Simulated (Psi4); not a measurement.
Run report: AlHBrO, single-point calculation

AlHBrO, multiplicity 2, SMILES [OH][Al][Br], computed with PBE0/def2-SVP, UKS (Psi4 1.11).

The geometry comes from this level: PBE0-D4/def2-TZVP.

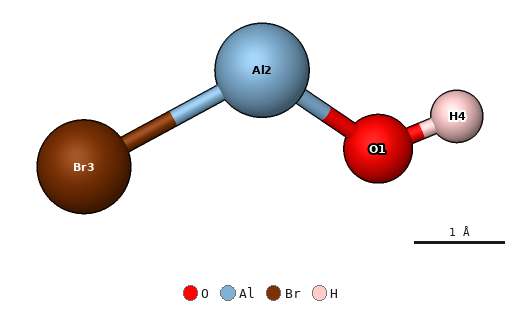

Figure 1. The structure as given in the input (ball-and-stick view, seen at a tilt; atoms are numbered from 1 in the order of the input). Sticks mark near contacts. Bond lengths as drawn: Al–Br 2.27 Å, Al–O 1.69 Å and H–O 0.96 Å.

Results in brief:

```csv
quantity,value
outcome,converged
total energy,−2891.550387 hartree
basis functions,69
⟨S²⟩,0.752
dipole moment,2.86 D
hardware,"1 thread of Intel Xeon @ 2.50GHz (Skylake/Cascade Lake), 64 GiB of memory available, shared host"
wall time,15 s
peak memory,0.58 GiB
```

The input (calc.py):
```python
import psi4

psi4.set_memory(1600000000)
psi4.set_num_threads(1)
psi4.core.set_output_file('albrho.out', False)

molecule = psi4.geometry("""
0 2
O     -0.417900     0.558200    -0.729100
Al    -0.100700    -0.215000     0.745000
Br     1.740900    -1.539700     0.836000
H     -1.166700     1.136400    -0.872200
symmetry c1
no_reorient
no_com
""")

options = {'basis': 'def2-SVP', 'reference': 'uks', 'puream': True, 'e_convergence': 1e-09, 'd_convergence': 1e-08, 'scf_type': 'pk', 'dft_radial_points': 99, 'dft_spherical_points': 590, 'maxiter': 200}
psi4.set_options(options)

e_tot, wfn = psi4.energy("pbe0", return_wfn=True)
psi4.oeprop(wfn, "MAYER_INDICES", "DIPOLE", "LOWDIN_CHARGES", title="PBE0")
print(f'total energy {e_tot:.8f} hartree = {e_tot * 27.211386:.5f} eV')
```

Launch command:
```bash
python calc.py
```

Log:
```
=> Loading Basis Set <=

    Name: DEF2-SVP
    Role: ORBITAL
    Keyword: BASIS

         ---------------------------------------------------------
                                   SCF
                              UKS Reference
                        1 Threads,   1525 MiB Core
         ---------------------------------------------------------

  ==> Geometry <==

    Molecular point group: c1
    Full point group: C1

    Geometry (in Angstrom), charge = 0, multiplicity = 2:

       Center              X                  Y                   Z               Mass
    ------------   -----------------  -----------------  -----------------  -----------------
         O           -0.417900000000     0.558200000000    -0.729100000000    15.994914619570
         AL          -0.100700000000    -0.215000000000     0.745000000000    26.981538530000
         BR           1.740900000000    -1.539700000000     0.836000000000    78.918337600000
         H           -1.166700000000     1.136400000000    -0.872200000000     1.007825032230

  Running in c1 symmetry.

  Rotational constants: A =      0.98272  B =      0.03368  C =      0.03257 [cm^-1]
  Rotational constants: A =  29461.10961  B =   1009.76936  C =    976.31276 [MHz]
  Nuclear repulsion =  193.839924876928876

  Charge       = 0
  Multiplicity = 2
  Electrons    = 57
  Nalpha       = 29
  Nbeta        = 28

  ==> Algorithm <==

  SCF Algorithm Type is PK.
  DIIS enabled.
  MOM disabled.
  Fractional occupation disabled.
  Guess Type is SAD.
  Energy threshold   = 1.00e-09
  Density threshold  = 1.00e-08
  Integral threshold = 1.00e-12

  ==> Primary Basis <==

  Basis Set: DEF2-SVP
    Blend: DEF2-SVP
    Number of shells: 29
    Number of basis functions: 69
    Number of Cartesian functions: 74
    Spherical Harmonics?: true
    Max angular momentum: 2

  ==> DFT Potential <==

   => LibXC <=

    Version 7.1.2

   => Composite Functional: PBE0 <=

    PBE0 Hyb-GGA Exchange-Correlation Functional

    Deriv               =              1
    GGA                 =           TRUE
    Meta                =          FALSE

    Exchange Hybrid     =           TRUE
    MP2 Hybrid          =          FALSE

   => Exchange Functionals <=

    0.7500   Perdew, Burke & Ernzerhof

   => Exact (HF) Exchange <=

    0.2500               HF

   => Correlation Functionals <=

    1.0000   Perdew, Burke & Ernzerhof

   => LibXC Density Thresholds  <==

    XC_HYB_GGA_XC_PBEH:  1.00E-15

   => Molecular Quadrature <=

    Radial Scheme          =       TREUTLER
    Pruning Scheme         =           NONE
    Nuclear Scheme         =       TREUTLER

    Blocking Scheme        =         OCTREE
    BS radius alpha        =              1
    Pruning alpha          =              1
    Radial Points          =             99
    Spherical Points       =            590
    Total Points           =         221975
    Total Blocks           =           1705
    Max Points             =            256
    Max Functions          =             67
    Weights Tolerance      =       1.00E-15

  ==> Integral Setup <==

  Using in-core PK algorithm.
   Calculation information:
      Number of atoms:                   4
      Number of AO shells:              29
      Number of primitives:             65
      Number of atomic orbitals:        74
      Number of basis functions:        69

      Integral cutoff                 1.00e-12
      Number of threads:                 1

  Performing in-core PK
  Using 5834640 doubles for integral storage.
  We computed 76467 shell quartets total.
  Whereas there are 94830 unique shell quartets.

  ==> DiskJK: Disk-Based J/K Matrices <==

    J tasked:                  Yes
    K tasked:                  Yes
    wK tasked:                  No
    Memory [MiB]:              838
    Schwarz Cutoff:          1E-12

  Cached 100.0% of DFT collocation blocks in 0.299 [GiB].

  Minimum eigenvalue in the overlap matrix is 2.7616509742E-02.
  Reciprocal condition number of the overlap matrix is 7.1460113130E-03.
    Using symmetric orthogonalization.

  ==> Pre-Iterations <==

  SCF Guess: Superposition of Atomic Densities via on-the-fly atomic UHF (no occupation information).

   -------------------------
    Irrep   Nso     Nmo
   -------------------------
     A         69      69
   -------------------------
    Total      69      69
   -------------------------

  ==> Iterations <==

                        Total Energy        Delta E     RMS |[F,P]|

   @UKS iter SAD: -2889.63255830064782   -2.88963e+03   0.00000e+00
   @UKS iter   1: -2891.05012272056138   -1.41756e+00   2.19670e-02 DIIS/ADIIS
   @UKS iter   2: -2890.21482973424645    8.35293e-01   2.84517e-02 DIIS/ADIIS
   @UKS iter   3: -2891.46895120581439   -1.25412e+00   7.08371e-03 DIIS/ADIIS
   @UKS iter   4: -2891.54765995390426   -7.87087e-02   1.20459e-03 DIIS/ADIIS
   @UKS iter   5: -2891.54991147624787   -2.25152e-03   3.73052e-04 DIIS/ADIIS
   @UKS iter   6: -2891.55035060953560   -4.39133e-04   1.04764e-04 DIIS/ADIIS
   @UKS iter   7: -2891.55038588927164   -3.52797e-05   1.53937e-05 DIIS
   @UKS iter   8: -2891.55038697422469   -1.08495e-06   4.78506e-06 DIIS
   @UKS iter   9: -2891.55038709501332   -1.20789e-07   1.35160e-06 DIIS
   @UKS iter  10: -2891.55038710500003   -9.98671e-09   4.80480e-07 DIIS
   @UKS iter  11: -2891.55038710644249   -1.44246e-09   1.72997e-07 DIIS
   @UKS iter  12: -2891.55038710655253   -1.10049e-10   5.20616e-08 DIIS
   @UKS iter  13: -2891.55038710656254   -1.00044e-11   1.19034e-08 DIIS
   @UKS iter  14: -2891.55038710656436   -1.81899e-12   4.33828e-09 DIIS
  Energy and wave function converged.

  ==> Post-Iterations <==

   Electrons on quadrature grid:
      Nalpha   =   29.0000004313 ; deviation = 4.313e-07
      Nbeta    =   28.0000004382 ; deviation = 4.382e-07
      Ntotal   =   57.0000008695 ; deviation = 8.695e-07

   @Spin Contamination Metric:   2.039027722E-03
   @S^2 Expected:                7.500000000E-01
   @S^2 Observed:                7.520390277E-01
   @S   Expected:                5.000000000E-01
   @S   Observed:                5.000000000E-01

    Orbital Energies [Eh]
    ---------------------

    Alpha Occupied:

       1A   -483.180481     2A    -62.614495     3A    -56.403308
       4A    -56.401595     5A    -56.401409     6A    -56.190839
       7A    -19.210064     8A     -8.760425     9A     -6.571100
      10A     -6.564848    11A     -6.564157    12A     -4.223119
      13A     -2.756708    14A     -2.755479    15A     -2.752322
      16A     -2.657206    17A     -2.655575    18A     -2.655002
      19A     -2.650189    20A     -2.650178    21A     -1.000175
      22A     -0.779643    23A     -0.531043    24A     -0.400457
      25A     -0.375402    26A     -0.351901    27A     -0.311879
      28A     -0.311467    29A     -0.227070

    Alpha Virtual:

      30A     -0.044040    31A      0.028644    32A      0.044768
      33A      0.108289    34A      0.123980    35A      0.269711
      36A      0.292857    37A      0.330763    38A      0.356949
      39A      0.391700    40A      0.411395    41A      0.443418
      42A      0.496322    43A      0.541910    44A      0.560158
      45A      0.590152    46A      0.617768    47A      0.666868
      48A      0.699363    49A      0.742435    50A      0.764171
      51A      0.809662    52A      1.013065    53A      1.034234
      54A      1.052205    55A      1.209104    56A      1.239652
      57A      1.484746    58A      1.735954    59A      2.246171
      60A      2.695220    61A      2.835234    62A      2.970766
      63A      3.117790    64A      3.457323    65A      3.458519
      66A      3.500236    67A      3.515093    68A      3.691221
      69A      3.705347

    Beta Occupied:

       1A   -483.180059     2A    -62.614262     3A    -56.402478
       4A    -56.401461     5A    -56.401177     6A    -56.187895
       7A    -19.207208     8A     -8.759753     9A     -6.569460
      10A     -6.564595    11A     -6.563702    12A     -4.217959
      13A     -2.753130    14A     -2.749907    15A     -2.747911
      16A     -2.656103    17A     -2.654726    18A     -2.654043
      19A     -2.649953    20A     -2.649932    21A     -0.993483
      22A     -0.773801    23A     -0.526799    24A     -0.383645
      25A     -0.361088    26A     -0.349864    27A     -0.310419
      28A     -0.307652

    Beta Virtual:

      29A     -0.107046    30A     -0.013122    31A      0.044867
      32A      0.066710    33A      0.126001    34A      0.131913
      35A      0.292534    36A      0.305115    37A      0.344162
      38A      0.385097    39A      0.413389    40A      0.437595
      41A      0.465663    42A      0.509869    43A      0.545932
      44A      0.566404    45A      0.597621    46A      0.623719
      47A      0.673823    48A      0.705988    49A      0.749610
      50A      0.771205    51A      0.825509    52A      1.015427
      53A      1.043464    54A      1.060239    55A      1.214680
      56A      1.243499    57A      1.485081    58A      1.738167
      59A      2.247582    60A      2.702391    61A      2.842558
      62A      2.971422    63A      3.125599    64A      3.458200
      65A      3.459436    66A      3.503115    67A      3.518444
      68A      3.694837    69A      3.707624

    Final Occupation by Irrep:
              A
    DOCC [    28 ]
    SOCC [     1 ]
    NA   [    29 ]
    NB   [    28 ]

  @UKS Final Energy: -2891.55038710656436

   => Energetics <=

    Nuclear Repulsion Energy =            193.8399248769288761
    One-Electron Energy =               -4410.5957019972174749
    Two-Electron Energy =                1414.6459973061519122
    DFT Exchange-Correlation Energy =     -89.4406072924279556
    Empirical Dispersion Energy =           0.0000000000000000
    VV10 Nonlocal Energy =                  0.0000000000000000
    Total Energy =                      -2891.5503871065643580

  UHF NO Occupations:
  HONO-2 :   27  A 1.9996263
  HONO-1 :   28  A 1.9994913
  HONO-0 :   29  A 1.0000000
  LUNO+0 :   30  A 0.0005087
  LUNO+1 :   31  A 0.0003737
  LUNO+2 :   32  A 0.0000978
  LUNO+3 :   33  A 0.0000137

Computation Completed

Properties will be evaluated at   0.000000,   0.000000,   0.000000 [a0]

Properties computed using the SCF density matrix

 Multipole Moments:

 ------------------------------------------------------------------------------------
     Multipole            Electronic (a.u.)      Nuclear  (a.u.)        Total (a.u.)
 ------------------------------------------------------------------------------------

 L = 1.  Multiply by 2.5417464519 to convert [e a0] to [Debye]
 Dipole X            :       -105.0890826          104.1475311           -0.9415515
 Dipole Y            :         97.1202484          -96.5319348            0.5883136
 Dipole Z            :        -60.7333644           60.9247703            0.1914059
 Magnitude           :                                                    1.1266181

 ------------------------------------------------------------------------------------

	total time  =         13 seconds =       0.22 minutes

Properties will be evaluated at   0.000000,   0.000000,   0.000000 [a0]

Properties computed using the PBE0 density matrix

 Multipole Moments:

 ------------------------------------------------------------------------------------
     Multipole            Electronic (a.u.)      Nuclear  (a.u.)        Total (a.u.)
 ------------------------------------------------------------------------------------

 L = 1.  Multiply by 2.5417464519 to convert [e a0] to [Debye]
 Dipole X            :       -105.0890826          104.1475311           -0.9415515
 Dipole Y            :         97.1202484          -96.5319348            0.5883136
 Dipole Z            :        -60.7333644           60.9247703            0.1914059
 Magnitude           :                                                    1.1266181

 ------------------------------------------------------------------------------------
  Lowdin Charges: (a.u.)
   Center  Symbol    Alpha    Beta     Spin     Total
       1     O     4.14022  4.07439  0.06583 -0.21461
       2    AL     6.80293  5.97668  0.82625  0.22038
       3    BR    17.59668 17.49397  0.10271 -0.09065
       4     H     0.46016  0.45495  0.00521  0.08488

  Total alpha = 29.00000, Total beta = 28.00000, Total charge = -0.00000

  Mayer Bond Indices:

  Total Bond Index:
  Irrep: 1 Size: 4 x 4

                 1                   2                   3                   4

    1     0.00000000000000     1.17007391571935     0.01739204149742     0.95685991684770
    2     1.17007391571935     0.00000000000000     1.06550531701713     0.03101259156199
    3     0.01739204149742     1.06550531701713     0.00000000000000     0.00228816768359
    4     0.95685991684770     0.03101259156199     0.00228816768359     0.00000000000000

  Alpha Contribution:
  Irrep: 1 Size: 4 x 4

                 1                   2                   3                   4

    1     0.00000000000000     0.53924988766519     0.00398510970668     0.47992492630621
    2     0.53924988766519     0.00000000000000     0.47415855093671     0.01466244752865
    3     0.00398510970668     0.47415855093671     0.00000000000000    -0.00106905801324
    4     0.47992492630621     0.01466244752865    -0.00106905801324     0.00000000000000

  Beta Contribution:
  Irrep: 1 Size: 4 x 4

                 1                   2                   3                   4

    1     0.00000000000000     0.63082402805415     0.01340693179075     0.47693499054150
    2     0.63082402805415     0.00000000000000     0.59134676608042     0.01635014403335
    3     0.01340693179075     0.59134676608042     0.00000000000000     0.00335722569683
    4     0.47693499054150     0.01635014403335     0.00335722569683     0.00000000000000

  Atomic Valences:

 #  #
 Irrep: 1
      1:    2.144325874064476
      2:    2.266591824298474
      3:    1.085185526198145
      4:    0.990160676093293
```

Standard output:
```
total energy -2891.55038711 hartree = -78683.09372 eV
```
